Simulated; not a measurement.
# GaAs/InP: short-period superlattices, part 6 of 7

Aim: gap, minibands and decay constants of GaAs/InP superlattices of several periods. The crystals are GaAs zinc blende(001) and InP zinc blende(001), on a common net of side 4.066 Å (+0.0 % and -3.5 % against typed lattice constants near PBE's). Layer spacings come from each crystal relaxed along the normal on that net, and the joins take bond lengths estimated from both crystals. The stacks are then relaxed. The first steps treat the bulk crystals alone. r2SCAN has lattice constants of its own, so the true strain differs.

r2SCAN DFT, plane waves, PAW files (the session's first sound run).

So far. Step 19 (Band edges of the superlattice, atomic layers of each …): Between step 7 and this run (20 atoms and atomic layers of each crystal 10×10) the value for the gap on the k-mesh moves from 0.803 eV to 0.849 eV. Step 20 (Minibands and complex bands along the stacking, atomic …): At the listed wavevectors the last open channel is at -0.10 eV and the next at +0.85 eV on the grid.

## 21. Relaxing the interfaces, stack GaAs 12 / InP 12, atomic layers of each crystal 12×12

This step: r2SCAN DFT, plane waves, PAW files.

System of this step: GaAs (12) / InP (12). The cell holds 24 atoms: 6 As, 6 Ga, 6 P and 6 In. Its edges and angles: a = 4.066 Å, b = 4.066 Å, c = 34.949 Å, α = 90.0°, β = 90.0°, γ = 90.0°. Regions: 0: GaAs, 12 atoms (6 As and 6 Ga); 1: InP, 12 atoms (6 P and 6 In). The structure's axis is c.

The stack is relaxed at a fixed cell, since the spacings at the joins were only estimated. The total length stays as laid.

Contents of input.yaml:

```yaml
crystal:
  lattice:
    - [4.0658639918, 0.0, 0.0]
    - [0.0, 4.0658639918, 0.0]
    - [0.0, 0.0, 34.9493599969]
  atoms:
    - { symbol: As, position: [0.5, 0.0, 0.0] }
    - { symbol: Ga, position: [0.5, 0.5, 0.0399827908] }
    - { symbol: As, position: [0.0, 0.5, 0.0799655816] }
    - { symbol: Ga, position: [0.0, 0.0, 0.1199483724] }
    - { symbol: As, position: [0.5, 0.0, 0.1599311632] }
    - { symbol: Ga, position: [0.5, 0.5, 0.1999139539] }
    - { symbol: As, position: [0.0, 0.5, 0.2398967447] }
    - { symbol: Ga, position: [0.0, 0.0, 0.2798795355] }
    - { symbol: As, position: [0.5, 0.0, 0.3198623263] }
    - { symbol: Ga, position: [0.5, 0.5, 0.3598451171] }
    - { symbol: As, position: [0.0, 0.5, 0.3998279079] }
    - { symbol: Ga, position: [0.0, 0.0, 0.4398106987] }
    - { symbol: P, position: [0.5, 0.0, 0.4730813271] }
    - { symbol: In, position: [0.5, 0.5, 0.5165128441] }
    - { symbol: P, position: [0.0, 0.5, 0.5599443611] }
    - { symbol: In, position: [0.0, 0.0, 0.6033758781] }
    - { symbol: P, position: [0.5, 0.0, 0.6468073951] }
    - { symbol: In, position: [0.5, 0.5, 0.6902389121] }
    - { symbol: P, position: [0.0, 0.5, 0.7336704291] }
    - { symbol: In, position: [0.0, 0.0, 0.7771019462] }
    - { symbol: P, position: [0.5, 0.0, 0.8205334632] }
    - { symbol: In, position: [0.5, 0.5, 0.8639649802] }
    - { symbol: P, position: [0.0, 0.5, 0.9073964972] }
    - { symbol: In, position: [0.0, 0.0, 0.9508280142] }
kpoints:
  mp_grid: { grid: [6, 6, 2] }
scf:
  occupations: { method: fixed }
  max_iter: 120
hamiltonian:
  xc: r2scan
output:
  eigenvalues: false
  forces: true
relax:
  f_tol: 0.02
  max_steps: 40
```

Command:

```sh
> dft run input.yaml --threads 8 --pin off --max-ram 20480MiB --backend cpu --events-out ev --progress --plain --runs-dir out
```

Numbers of over 12 decimals in the logs are rounded to 6 here.

Log:

```text
[...]
Crystal: 24 atoms, lattice volume = 577.757 Å³
Basis set: ecut = 500 eV, 14823 PW (Γ), exchange–correlation on 120×120×1024 points (64 copies of the dense FFT grid, shifted against one another)
Bands: 166, of which v1, the nominal top of the filled ones, is band 138 counted from 1 (137 counted from 0)
Symmetry: 4 space group operations
[...]
k-points: 32 of 72
[...]
- { symbol: P, position: [0.0, 0.5, 0.561755] }
    - { symbol: In, position: [0.0, 0.0, 0.605146] }
    - { symbol: P, position: [0.5, 0.0, 0.648540] }
    - { symbol: In, position: [0.5, 0.5, 0.691928] }
    - { symbol: P, position: [0.0, 0.5, 0.735325] }
    - { symbol: In, position: [0.0, 0.0, 0.778710] }
    - { symbol: P, position: [0.5, 0.0, 0.822110] }
    - { symbol: In, position: [0.5, 0.5, 0.865492] }
    - { symbol: P, position: [0.0, 0.5, 0.908940] }
    - { symbol: In, position: [0.0, 0.0, 0.952312] }
[...]
[key lines of the parts left out:]
SCF converged after 2 iterations
Free energy (F): -90164.728551 eV
Fermi energy:    7.385709 eV
```

The job ended after 5 min (8 threads of Arm Neoverse V2, shared host; peak memory 6.3 GiB; 39 min of CPU time).

The largest force component on a free atom ends at 0.0022 eV/Å.

## 22. Band edges of the superlattice, atomic layers of each crystal 12×12, k-mesh 6×6×2

Another period, with its own band edges.

Contents of input.yaml:

```yaml
crystal:
  lattice:
    - [4.0658639918, 0.0, 0.0]
    - [0.0, 4.0658639918, 0.0]
    - [0.0, 0.0, 34.9493599969]
  atoms:
    - { symbol: As, position: [0.5, 0.0, -0.0010881355] }
    - { symbol: Ga, position: [0.5, 0.5, 0.0384479404] }
    - { symbol: As, position: [0.0, 0.5, 0.0784604721] }
    - { symbol: Ga, position: [0.0, 0.0, 0.1183874547] }
    - { symbol: As, position: [0.5, 0.0, 0.1583398869] }
    - { symbol: Ga, position: [0.5, 0.5, 0.1982667279] }
    - { symbol: As, position: [0.0, 0.5, 0.2382096006] }
    - { symbol: Ga, position: [0.0, 0.0, 0.2781411341] }
    - { symbol: As, position: [0.5, 0.0, 0.3180763299] }
    - { symbol: Ga, position: [0.5, 0.5, 0.3580299949] }
    - { symbol: As, position: [0.0, 0.5, 0.3978927023] }
    - { symbol: Ga, position: [0.0, 0.0, 0.4378452127] }
    - { symbol: P, position: [0.5, 0.0, 0.4746470799] }
    - { symbol: In, position: [0.5, 0.5, 0.5184065172] }
    - { symbol: P, position: [0.0, 0.5, 0.5617545541] }
    - { symbol: In, position: [0.0, 0.0, 0.6051456679] }
    - { symbol: P, position: [0.5, 0.0, 0.6485401442] }
    - { symbol: In, position: [0.5, 0.5, 0.6919280347] }
    - { symbol: P, position: [0.0, 0.5, 0.7353253053] }
    - { symbol: In, position: [0.0, 0.0, 0.7787097608] }
    - { symbol: P, position: [0.5, 0.0, 0.8221097152] }
    - { symbol: In, position: [0.5, 0.5, 0.8654924144] }
    - { symbol: P, position: [0.0, 0.5, 0.908940158] }
    - { symbol: In, position: [0.0, 0.0, 0.9523115669] }
kpoints:
  mp_grid: { grid: [6, 6, 2] }
  band_path: { path: [VBM, CBM], npoints: 24 }
scf:
  occupations: { method: fixed }
  max_iter: 120
hamiltonian:
  xc: r2scan
output:
  eigenvalues: true
  write_potential: true
  write_density: true
  volumetric_format: npy
```

Log:

```text
[...]
Crystal: 24 atoms, lattice volume = 577.757 Å³
Basis set: ecut = 500 eV, 14823 PW (Γ), exchange–correlation on 120×120×1024 points (64 copies of the dense FFT grid, shifted against one another)
Bands: 166, of which v1, the nominal top of the filled ones, is band 138 counted from 1 (137 counted from 0)
Symmetry: 4 space group operations
[...]
k-points: 32 of 72
[...]
--- Band table (eV; the first three rows and the last of 32) ---
  k-point 0: bands = [... 134 lower, 6.9778, 7.2038, 7.2918, 7.3857, 8.2349, 8.9368, 9.0109, 9.1180, ... 24 higher]
  k-point 1: bands = [... 134 lower, 7.0993, 7.1358, 7.2579, 7.3738, 8.5090, 8.6668, 8.9642, 9.0111, ... 24 higher]
  k-point 2: bands = [... 134 lower, 6.9190, 6.9323, 6.9776, 7.2983, 9.1376, 9.3073, 9.3559, 9.3837, ... 24 higher]
  k-point 31: bands = [... 134 lower, 4.6556, 4.6825, 4.6832, 4.6911, 9.1474, 9.1787, 9.3055, 9.3171, ... 24 higher]
[key lines of the parts left out:]
SCF converged after 10 iterations
Free energy (F): -90164.728551 eV
Fermi energy:    7.385739 eV
```

Elapsed: 12 min, on 8 threads; peak memory 8.8 GiB; 1.6 h of CPU time.

The searched edges give 0.849 eV, as on the mesh.

For the gap on the k-mesh, step 7 gave 0.803 eV; this run, with 24 atoms and atomic layers of each crystal 12×12, gives 0.849 eV.

## 23. Minibands and complex bands along the stacking, atomic layers of each crystal 12×12, k-mesh 6×6×2

This step: r2SCAN DFT, plane waves, PAW files; complex bands by layer matching along the plane's normal.

The whole cell is now the period, so open channels are minibands and Im kz is the decay through the stack.

input.yaml, as its differences from that of step 22:

```diff
@@ -32,3 +32,2 @@
   mp_grid: { grid: [6, 6, 2] }
-  band_path: { path: [VBM, CBM], npoints: 24 }
 scf:
@@ -40,4 +39,6 @@
   eigenvalues: true
-  write_potential: true
-  write_density: true
-  volumetric_format: npy
+  transmission:
+    leads: [[0, 0]]
+    kpoints: [[0.0, 0.0], [0.5, 0.0]]
+    e_range: [-1.5, 2.35]
+    de: 0.05
```

Log:

```text
[...]
Crystal: 24 atoms, lattice volume = 577.757 Å³
Basis set: ecut = 500 eV, 14823 PW (Γ), exchange–correlation on 120×120×1024 points (64 copies of the dense FFT grid, shifted against one another)
Bands: 166, of which v1, the nominal top of the filled ones, is band 138 counted from 1 (137 counted from 0)
Symmetry: 4 space group operations
[...]
k-points: 32 of 72
[...]
k-point 2: bands = [... 134 lower, 6.9190, 6.9323, 6.9776, 7.2983, 9.1376, 9.3073, 9.3559, 9.3837, ... 24 higher]
  k-point 31: bands = [... 134 lower, 4.6556, 4.6825, 4.6832, 4.6911, 9.1474, 9.1787, 9.3055, 9.3171, ... 24 higher]
--- Transmission ---
  basis      : 177 plane waves across, 47 finite elements along
  points     : 2, as listed
[...]
channels       : 0.000000e0 a spin
[...]
slowest decay  : 0.0661 /Å at (0.0000, 0.0000)
[key lines of the parts left out:]
SCF converged after 10 iterations
Free energy (F): -90164.728551 eV
Fermi energy:    7.385739 eV
```

Run time: 2.3 min. Hardware: 8 threads; peak memory 6.7 GiB; 18 min of CPU time.

Lower lead, k parallel (0, 0); values up to 0.5157 1/Å, a degenerate pair printed once or twice; energies at which all values exceed this have no row. Im kz of the slowest decaying states against energy, zero at the highest filled level on the SCF mesh:

```csv
energy (eV),decay 1 (Å⁻¹),decay 2 (Å⁻¹),decay 3 (Å⁻¹),decay 4 (Å⁻¹)
-1.0000,-,-,-,-
-0.7500,0.0251,-,-,-
-0.5000,0.0190,-,-,-
-0.2500,0.0428,-,-,-
0.0000,0.00543,0.0511,0.102,-
0.2500,0.0658,0.171,0.179,-
0.5000,0.0631,0.218,0.222,-
0.7500,0.0395,0.248,0.250,-
1.0000,0.268,0.270,0.457,-
1.2500,0.0104,0.282,0.283,0.381
1.5000,0.270,0.290,0.291,-
1.7500,0.00542,0.171,0.293,0.294
2.0000,0.0596,0.168,0.293,0.294
2.2500,0.0206,0.115,0.288,0.289
```

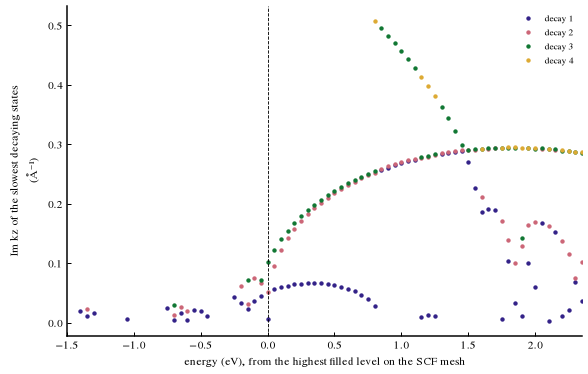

Im kz of the slowest decaying states, plotted against energy.

At the listed wavevectors the last open channel is at -0.10 eV and the next at +0.85 eV on the grid. At +0.40 eV, the grid energy nearest the filling level (the middle of the gap on the SCF mesh), the slowest state at the listed wavevectors decays with κ = 0.0661 Å⁻¹, its amplitude falling by e over 15 Å.

## 24. Relaxing the interfaces, stack GaAs 16 / InP 16, atomic layers of each crystal 16×16

This step: r2SCAN DFT, plane waves, PAW files.

System of this step: GaAs (16) / InP (16). The cell holds 32 atoms: 8 As, 8 Ga, 8 P and 8 In. Its edges and angles: a = 4.066 Å, b = 4.066 Å, c = 46.610 Å, α = 90.0°, β = 90.0°, γ = 90.0°. Regions: 0: GaAs, 16 atoms (8 As and 8 Ga); 1: InP, 16 atoms (8 P and 8 In). The structure's axis is c.

The stack is relaxed at a fixed cell, since the spacings at the joins were only estimated. The total length stays as laid.

Contents of input.yaml:

```yaml
crystal:
  lattice:
    - [4.0658639918, 0.0, 0.0]
    - [0.0, 4.0658639918, 0.0]
    - [0.0, 0.0, 46.6104666851]
  atoms:
    - { symbol: As, position: [0.5, 0.0, 0.0] }
    - { symbol: Ga, position: [0.5, 0.5, 0.0299798103] }
    - { symbol: As, position: [0.0, 0.5, 0.0599596206] }
    - { symbol: Ga, position: [0.0, 0.0, 0.0899394309] }
    - { symbol: As, position: [0.5, 0.0, 0.1199192412] }
    - { symbol: Ga, position: [0.5, 0.5, 0.1498990515] }
    - { symbol: As, position: [0.0, 0.5, 0.1798788618] }
    - { symbol: Ga, position: [0.0, 0.0, 0.2098586721] }
    - { symbol: As, position: [0.5, 0.0, 0.2398384824] }
    - { symbol: Ga, position: [0.5, 0.5, 0.2698182926] }
    - { symbol: As, position: [0.0, 0.5, 0.2997981029] }
    - { symbol: Ga, position: [0.0, 0.0, 0.3297779132] }
    - { symbol: As, position: [0.5, 0.0, 0.3597577235] }
    - { symbol: Ga, position: [0.5, 0.5, 0.3897375338] }
    - { symbol: As, position: [0.0, 0.5, 0.4197173441] }
    - { symbol: Ga, position: [0.0, 0.0, 0.4496971544] }
    - { symbol: P, position: [0.5, 0.0, 0.4746440655] }
    - { symbol: In, position: [0.5, 0.5, 0.5072097923] }
    - { symbol: P, position: [0.0, 0.5, 0.5397755191] }
    - { symbol: In, position: [0.0, 0.0, 0.5723412459] }
    - { symbol: P, position: [0.5, 0.0, 0.6049069727] }
    - { symbol: In, position: [0.5, 0.5, 0.6374726994] }
    - { symbol: P, position: [0.0, 0.5, 0.6700384262] }
    - { symbol: In, position: [0.0, 0.0, 0.702604153] }
    - { symbol: P, position: [0.5, 0.0, 0.7351698798] }
    - { symbol: In, position: [0.5, 0.5, 0.7677356066] }
    - { symbol: P, position: [0.0, 0.5, 0.8003013333] }
    - { symbol: In, position: [0.0, 0.0, 0.8328670601] }
    - { symbol: P, position: [0.5, 0.0, 0.8654327869] }
    - { symbol: In, position: [0.5, 0.5, 0.8979985137] }
    - { symbol: P, position: [0.0, 0.5, 0.9305642405] }
    - { symbol: In, position: [0.0, 0.0, 0.9631299672] }
kpoints:
  mp_grid: { grid: [6, 6, 2] }
scf:
  occupations: { method: fixed }
  max_iter: 120
hamiltonian:
  xc: r2scan
output:
  eigenvalues: false
  forces: true
relax:
  f_tol: 0.02
  max_steps: 40
```

Log:

```text
[...]
Crystal: 32 atoms, lattice volume = 770.529 Å³
Basis set: ecut = 500 eV, 19721 PW (Γ), exchange–correlation on 120×120×1440 points (64 copies of the dense FFT grid, shifted against one another)
Bands: 221, of which v1, the nominal top of the filled ones, is band 184 counted from 1 (183 counted from 0)
Symmetry: 4 space group operations
[...]
k-points: 32 of 72
[...]
- { symbol: P, position: [0.0, 0.5, 0.671333] }
    - { symbol: In, position: [0.0, 0.0, 0.703874] }
    - { symbol: P, position: [0.5, 0.0, 0.736420] }
    - { symbol: In, position: [0.5, 0.5, 0.768959] }
    - { symbol: P, position: [0.0, 0.5, 0.801505] }
    - { symbol: In, position: [0.0, 0.0, 0.834043] }
    - { symbol: P, position: [0.5, 0.0, 0.866591] }
    - { symbol: In, position: [0.5, 0.5, 0.899128] }
    - { symbol: P, position: [0.0, 0.5, 0.931712] }
    - { symbol: In, position: [0.0, 0.0, 0.964240] }
[...]
[key lines of the parts left out:]
SCF converged after 2 iterations
Free energy (F): -120219.644533 eV
Fermi energy:    7.384455 eV
```

Elapsed: 11 min, on 8 threads; peak memory 10 GiB.

The largest force component on a free atom ends at 0.0018 eV/Å.

## 25. Band edges of the superlattice, atomic layers of each crystal 16×16, k-mesh 6×6×2

Another period, with its own band edges.

Contents of input.yaml:

```yaml
crystal:
  lattice:
    - [4.0658639918, 0.0, 0.0]
    - [0.0, 4.0658639918, 0.0]
    - [0.0, 0.0, 46.6104666851]
  atoms:
    - { symbol: As, position: [0.5, 0.0, -0.0008110057] }
    - { symbol: Ga, position: [0.5, 0.5, 0.0288400434] }
    - { symbol: As, position: [0.0, 0.5, 0.0588502391] }
    - { symbol: Ga, position: [0.0, 0.0, 0.088796052] }
    - { symbol: As, position: [0.5, 0.0, 0.1187600987] }
    - { symbol: Ga, position: [0.5, 0.5, 0.1487057977] }
    - { symbol: As, position: [0.0, 0.5, 0.1786633781] }
    - { symbol: Ga, position: [0.0, 0.0, 0.208613061] }
    - { symbol: As, position: [0.5, 0.0, 0.2385698916] }
    - { symbol: Ga, position: [0.5, 0.5, 0.2685220758] }
    - { symbol: As, position: [0.0, 0.5, 0.2984779002] }
    - { symbol: Ga, position: [0.0, 0.0, 0.3284314926] }
    - { symbol: As, position: [0.5, 0.0, 0.3583820837] }
    - { symbol: Ga, position: [0.5, 0.5, 0.3883507601] }
    - { symbol: As, position: [0.0, 0.5, 0.4182492037] }
    - { symbol: Ga, position: [0.0, 0.0, 0.4482167434] }
    - { symbol: P, position: [0.5, 0.0, 0.4758197972] }
    - { symbol: In, position: [0.5, 0.5, 0.5086415772] }
    - { symbol: P, position: [0.0, 0.5, 0.5411534084] }
    - { symbol: In, position: [0.0, 0.0, 0.5736992841] }
    - { symbol: P, position: [0.5, 0.0, 0.6062438099] }
    - { symbol: In, position: [0.5, 0.5, 0.6387876771] }
    - { symbol: P, position: [0.0, 0.5, 0.6713333862] }
    - { symbol: In, position: [0.0, 0.0, 0.7038742543] }
    - { symbol: P, position: [0.5, 0.0, 0.7364200008] }
    - { symbol: In, position: [0.5, 0.5, 0.7689591776] }
    - { symbol: P, position: [0.0, 0.5, 0.8015051604] }
    - { symbol: In, position: [0.0, 0.0, 0.8340432019] }
    - { symbol: P, position: [0.5, 0.0, 0.8665910652] }
    - { symbol: In, position: [0.5, 0.5, 0.8991280779] }
    - { symbol: P, position: [0.0, 0.5, 0.9317116135] }
    - { symbol: In, position: [0.0, 0.0, 0.9642401902] }
kpoints:
  mp_grid: { grid: [6, 6, 2] }
  band_path: { path: [VBM, CBM], npoints: 24 }
scf:
  occupations: { method: fixed }
  max_iter: 120
hamiltonian:
  xc: r2scan
output:
  eigenvalues: true
  write_potential: true
  write_density: true
  volumetric_format: npy
```

Log:

```text
Engine: dft, aarch64-unknown-linux-gnu
Pseudopotentials: kind: paw
Pseudopotential: As, paw, valence charge 15, recommended cutoff 500 eV (meta_gga), As.paw
Pseudopotential: Ga, paw, valence charge 13, recommended cutoff 500 eV (meta_gga), Ga.paw
Pseudopotential: P, paw, valence charge 5, recommended cutoff 500 eV (meta_gga), P.paw
Pseudopotential: In, paw, valence charge 13, recommended cutoff 500 eV (meta_gga), In.paw
Functional definition: r2SCAN
  parameter k0 = 0.174
  parameter k1 = 0.065
  parameter a1 = 4.9479
  exchange = r2scan_x(k0 = k0, k1 = k1, a1 = a1)
  correlation = r2scan_c
Crystal: 32 atoms, lattice volume = 770.529 Å³
Basis set: ecut = 500 eV, 19721 PW (Γ), exchange–correlation on 120×120×1440 points (64 copies of the dense FFT grid, shifted against one another)
Bands: 221, of which v1, the nominal top of the filled ones, is band 184 counted from 1 (183 counted from 0)
Symmetry: 4 space group operations
Space group: Pmm2 (ITA 25), of the structure as read, at distance tolerance 9.2e-5 Å
k-points: 32 of 72
Non-local potential: As, projectors of the file, l = 0: 2, l = 1: 2, l = 2: 3, l = 3: 1
Non-local potential: Ga, projectors of the file, l = 0: 2, l = 1: 2, l = 2: 3, l = 3: 1
Non-local potential: P, projectors of the file, l = 0: 2, l = 1: 2, l = 2: 2
Non-local potential: In, projectors of the file, l = 0: 2, l = 1: 2, l = 2: 2, l = 3: 2
PAW form: soft (Blöchl's): semilocal exchange-correlation on the pseudo side does not see the compensation charge
PAW frozen core: As, regenerated for the run's functional (the file was generated under x = pbe(κ = 0.804, μ = 0.219515), c = pbe(β = 0.066725))
PAW frozen core: Ga, regenerated for the run's functional (the file was generated under x = pbe(κ = 0.804, μ = 0.219515), c = pbe(β = 0.066725))
PAW frozen core: P, regenerated for the run's functional (the file was generated under x = pbe(κ = 0.804, μ = 0.219515), c = pbe(β = 0.066725))
PAW frozen core: In, regenerated for the run's functional (the file was generated under x = pbe(κ = 0.804, μ = 0.219515), c = pbe(β = 0.066725))
PAW one-centre angular grid: As, 590 points (default); XC on 160 Gauss nodes
PAW one-centre angular grid: Ga, 590 points (default); XC on 160 Gauss nodes
PAW one-centre angular grid: P, 302 points (default); XC on 160 Gauss nodes
PAW one-centre angular grid: In, 590 points (default); XC on 289 of its mesh's 2783 points in the sphere
Initial density: superposition of atomic densities (neutral atoms: chi_scale 0, normalization atom), corrected by the library's trained network
Initial wavefunctions: pseudopotential atomic-orbital guess
Functional: x = r2scan, c = r2scan; τ floored in thin density (d = 2e-4 eV/Å³)
SCF iter   1: F=—  HF=-120219.518802 eV  |F-HF|=—  |Δ(HF+E_count)|=         —  Δρ=7.32e-3  dr2=2.41e-1  dr2_τ=1.23e-1  ethr=1.77e-3  ⟨swp⟩=5.4  Hψ=24069  notcnv=0  defer=1001
preconditioner: auto → Resta (q_TF=auto, 2.412 Å⁻¹)  ε∞=3.4  [insulator: Δε(μ)=0.828 eV  Ē_g=14.561 eV  n_scr=202 (ndim 8)  ℏωp=22.7 eV  f_vac=0.052  ε∞_Penn≈3.4]
SCF iter   2: F=—  HF=-120219.644344 eV  |F-HF|=—  |Δ(HF+E_count)|=   1.26e-1  Δρ=2.36e-3  dr2=3.42e-2  dr2_τ=1.08e-3  ethr=6.54e-5  ⟨swp⟩=3.1  Hψ=14230  notcnv=0  defer=1120
SCF iter   3: F=—  HF=-120219.643145 eV  |F-HF|=—  |Δ(HF+E_count)|=   1.20e-3  Δρ=1.55e-3  dr2=1.21e-2  dr2_τ=2.02e-4  ethr=9.29e-6  ⟨swp⟩=3.8  Hψ=10931  notcnv=0  defer=1120
SCF iter   4: F=—  HF=-120219.644521 eV  |F-HF|=—  |Δ(HF+E_count)|=   1.38e-3  Δρ=4.40e-4  dr2=5.13e-3  dr2_τ=3.01e-5  ethr=3.28e-6  ⟨swp⟩=3.4  Hψ=7358  notcnv=0  defer=1120
SCF iter   5: F=—  HF=-120219.644497 eV  |F-HF|=—  |Δ(HF+E_count)|=   2.40e-5  Δρ=1.53e-4  dr2=8.13e-4  dr2_τ=5.98e-6  ethr=1.40e-6  ⟨swp⟩=3.1  Hψ=7593  notcnv=0  defer=1120
SCF iter   6: F=—  HF=-120219.644489 eV  |F-HF|=—  |Δ(HF+E_count)|=   7.43e-6  Δρ=6.59e-5  dr2=4.46e-5  dr2_τ=1.04e-6  ethr=2.21e-7  ⟨swp⟩=2.1  Hψ=11820  notcnv=0  defer=1117
SCF iter   7: F=—  HF=-120219.644532 eV  |F-HF|=—  |Δ(HF+E_count)|=   4.24e-5  Δρ=2.20e-5  dr2=9.57e-6  dr2_τ=1.08e-7  ethr=1.21e-8  ⟨swp⟩=2.1  Hψ=12266  notcnv=0  defer=1115
SCF iter   8: F=—  HF=-120219.644532 eV  |F-HF|=—  |Δ(HF+E_count)|=   5.38e-7  Δρ=6.11e-6  dr2=7.73e-7  dr2_τ=1.59e-8  ethr=2.60e-9  ⟨swp⟩=2.3  Hψ=12054  notcnv=0  defer=1115
SCF iter   9: F=—  HF=-120219.644533 eV  |F-HF|=—  |Δ(HF+E_count)|=   1.52e-7  Δρ=3.25e-6  dr2=2.81e-7  dr2_τ=4.34e-9  ethr=2.10e-10  ⟨swp⟩=2.7  Hψ=11855  notcnv=0  defer=1115
SCF iter  10: F=-120219.644533 eV  HF=-120219.644533 eV  |F-HF|=9.68e-9  |Δ(HF+E_count)|=   2.25e-8  Δρ=1.28e-6  dr2=2.80e-8  dr2_τ=5.70e-10  ethr=2.72e-11  ⟨swp⟩=12.2  Hψ=36405  notcnv=0
SCF 1 converged in 10 iterations: F = -120219.644533 eV  dr2 = 2.80e-8
[...]
NSCF: frozen V_eff on 64 k-points
NSCF: frozen V_eff on 64 k-points
```

The job ended after 11 min (8 threads; peak memory 15 GiB).

The run was cut off at the time limit after its SCF cycle had converged; no result of it is taken.

(Continued in part 7 of 7.)

[Logs are printed without paths, hosts, clocks, repeated set-up lines and the standing remarks that a program may print on its own settings, such as how far it seeks lower states.]

[Hosts, paths, dates, database ids (printed as entryN), source tags and the programs' standing remarks are cut or masked in the printed files.]
